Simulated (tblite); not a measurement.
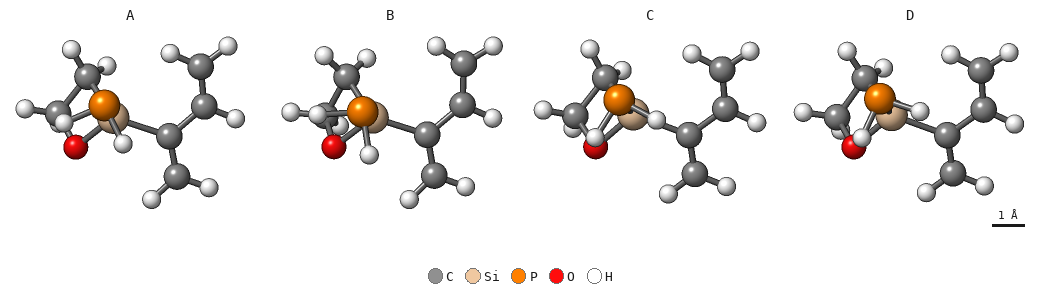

4 geometries from one relaxation of C6H11OPSi, in shuffled order. A ball-and-stick model, seen face on.

Level of theory: tblite 0.8.0, GFN2-xTB geometry optimisation, gas phase. 

Q: Put them in the order of the run, from the start to the converged end.

A: B, A, C, D. They are steps 0, 63, 86, 132, at +41.9 kJ/mol, +5.28 kJ/mol, +3.44 kJ/mol relative to the last. After 132 geometry steps the energy has fallen by 41.9 kJ/mol. The atom that moves furthest after the best rigid fit is an H atom (1.67 Å). By element the largest moves are H 1.67 Å, C 0.55 Å, P 0.44 Å, Si 0.18 Å, O 0.11 Å. Among the contacts that change: P–Si 2.172 → 2.254 Å, C–Si 1.847 → 1.915 Å, C–Si 1.855 → 1.898 Å, C–O 1.462 → 1.426 Å. Bond angles that change, for instance: C–C–C 129.5° → 124.8°, C–C–H 115.2° → 119.7°, C–C–O 97.8° → 101.2°. Among other motions, torsion angles change about P–Si by about 60°, C–Si by about 25°.

Time and hardware: the GFN2-xTB geometry optimisation behind this (20 atoms in its input) took 2.4 s of wall time on one thread of Intel Xeon Platinum 8259CL, with a peak memory of 0.18 GiB. The host was shared, so the time is rough.
